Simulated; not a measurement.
**BBrH3NS: rigid scan of one bond length in Python**

How does the energy of BBrH3NS change as one bond is stretched? The task is a rigid scan of one bond length, for BBrH3NS. SMILES: NB(S)Br.

All numbers are computed with an electronic-structure code, driven from Python. Level of theory: r2SCAN0/def2-SVP.

## (1) The structure

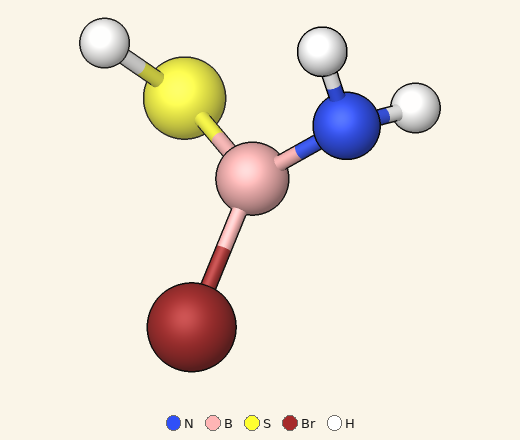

The starting structure, viewed from a chosen angle; nitrogen blue, boron pink, sulfur yellow, bromine red, hydrogen white.

No structure file is read: the coordinates are typed or built in the script.

## (2) The script

run_scan.py reads:

```python
import logging
import sys
import warnings

import dft as az
import numpy as np

logging.basicConfig(stream=sys.stdout, format="%(name)s: %(message)s")
logger = logging.getLogger("run")
logger.setLevel(logging.INFO)

BASIS = "def2-SVP"
XC = "r2scan0"

GEOMETRY = """
N    -0.46850    1.10780   -0.11370
B    -0.38200   -0.36400   -0.16030
S     0.75180   -1.23280    1.02330
Br   -1.35280   -1.41700   -1.48900
H     0.43960    1.54420   -0.28780
H    -0.81640    1.42760    0.83970
H     1.88950   -1.13380    0.14210
"""

warnings.simplefilter("ignore", az.DeckWarning)

molecule = az.Crystal.molecule()
for line in GEOMETRY.strip().splitlines():
    symbol, *xyz = line.split()
    molecule = molecule.atom(symbol, [float(v) for v in xyz])

symbols = [site.symbol for site in molecule.cartesian_sites]
start = np.array([site.position_ang for site in molecule.cartesian_sites])
axis = (start[4] - start[0]) / np.linalg.norm(start[4] - start[0])
moving = [4]
lengths, energies = [0.9, 0.941, 0.982, 1.022, 1.063, 1.104, 1.145, 1.206], []
for length in lengths:
    xyz = start.copy()
    xyz[moving] += (length - np.linalg.norm(start[4] - start[0])) * axis
    point = az.Crystal.molecule()
    for symbol, place in zip(symbols, xyz):
        point = point.atom(symbol, place.tolist())
    model = point.calculation().basis(gaussian=BASIS).functional(XC)
    data = model.run(threads=1, backend="cpu").report
    energies.append(data["free_energy_ev"])
    logger.info(f"r = {length:6.3f} A  E = {energies[-1]:.5f} eV  <S^2> = {abs(data['mean_field']['state']['spin_squared']):.3f}")

fit = np.polynomial.Polynomial.fit(lengths, np.array(energies) - min(energies), 4).convert()
roots = [r.real for r in fit.deriv().roots() if abs(r.imag) < 1e-9 and fit.deriv(2)(r.real) > 0]
r_e = min(roots, key=lambda r: abs(r - lengths[int(np.argmin(energies))]))
logger.info(f"minimum of the fit at {r_e:.4f} A, force constant {fit.deriv(2)(r_e):.2f} eV/A^2")
```

## (3) The input behind the calls

The package turns the script's settings into the engine's input (first run):

```yaml
crystal:
  periodic: [false, false, false]
  atoms:
    - { symbol: "N", position_ang: [-0.4685, 1.1078, -0.1137] }
    - { symbol: B, position_ang: [-0.382, -0.364, -0.1603] }
    - { symbol: S, position_ang: [0.7518, -1.2328, 1.0233] }
    - { symbol: Br, position_ang: [-1.3528, -1.417, -1.489] }
    - { symbol: H, position_ang: [0.33084571385259703, 1.4919366253994861, -0.2669497398763761] }
    - { symbol: H, position_ang: [-0.8164, 1.4276, 0.8397] }
    - { symbol: H, position_ang: [1.8895, -1.1338, 0.1421] }
basis:
  gaussian:
    orbitals: def2-SVP
hamiltonian:
  xc: r2scan0
```

## (4) Running it

Launch:

```
python run_scan.py
```

Standard output:

```text
run: r =  0.900 A  E = -83081.92437 eV  <S^2> = 0.000
run: r =  0.941 A  E = -83082.16720 eV  <S^2> = 0.000
run: r =  0.982 A  E = -83082.28675 eV  <S^2> = 0.000
run: r =  1.022 A  E = -83082.31104 eV  <S^2> = 0.000
run: r =  1.063 A  E = -83082.26274 eV  <S^2> = 0.000
run: r =  1.104 A  E = -83082.15756 eV  <S^2> = 0.000
run: r =  1.145 A  E = -83082.00927 eV  <S^2> = 0.000
run: r =  1.206 A  E = -83081.73175 eV  <S^2> = 0.000
run: minimum of the fit at 1.0141 A, force constant 46.58 eV/A^2
```

Wall time 44 s (1 thread of Arm Neoverse V2, shared host); peak memory 0.28 GiB.

## (5) Inputs of later runs

The engine's inputs for some of the other runs:

Run 4, against run 1:

```diff
@@ -8 +8 @@
-    - { symbol: H, position_ang: [0.33084571385259703, 1.4919366253994861, -0.2669497398763761] }
+    - { symbol: H, position_ang: [0.43920146617483796, 1.54400847906475, -0.2877235935040626] }
```

Run 7, against run 1:

```diff
@@ -8 +8 @@
-    - { symbol: H, position_ang: [0.33084571385259703, 1.4919366253994861, -0.2669497398763761] }
+    - { symbol: H, position_ang: [0.5484453804013596, 1.5965071512026796, -0.30866772462050074] }
```

Run 8, against run 1:

```diff
@@ -8 +8 @@
-    - { symbol: H, position_ang: [0.33084571385259703, 1.4919366253994861, -0.2669497398763761] }
+    - { symbol: H, position_ang: [0.60262325656248, 1.6225430780353114, -0.31905465143434397] }
```

## (6) Run by run

The 8 runs, in the order started:

| run | distance (Å) | energy from run 4 (eV) | SCF cycles | CPU time (s) |
| --- | --- | --- | --- | --- |
| 1 | 0.90 | 0.3867 | 18 | 5.5 |
| 2 | 0.94 | 0.1438 | 18 | 5.5 |
| 3 | 0.98 | 0.0243 | 18 | 5.5 |
| 4 | 1.02 | 0.0000 | 17 | 5.4 |
| 5 | 1.06 | 0.0483 | 17 | 5.5 |
| 6 | 1.10 | 0.1535 | 17 | 5.4 |
| 7 | 1.15 | 0.3018 | 17 | 5.4 |
| 8 | 1.21 | 0.5793 | 17 | 5.4 |

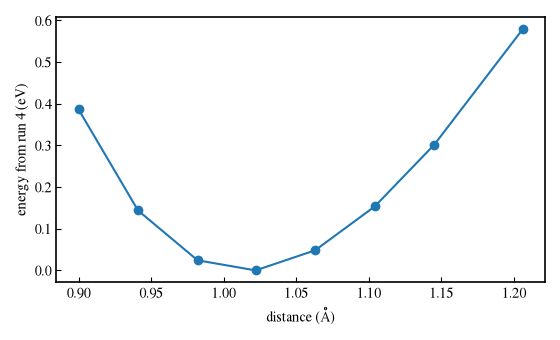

Energy against distance; lines join the points.

## (7) Results

| quantity | value |
| --- | --- |
| bond length at the fit's minimum | 1.0141 Å |
| runs compared | 8 |
| range of energy | 0.579 eV |
| lowest point, distance (Å) | 1.02 |

The curve has its lowest point inside the range, at 1.02. The ends stand 0.387 and 0.579 eV above it. The distance scanned is the script's pair 0, 4. The rest of the molecule is held rigid at a force-field or estimated start geometry, and the basis set is modest; single-reference methods fail as a bond breaks. The orbitals are restricted, so S² is zero by construction.
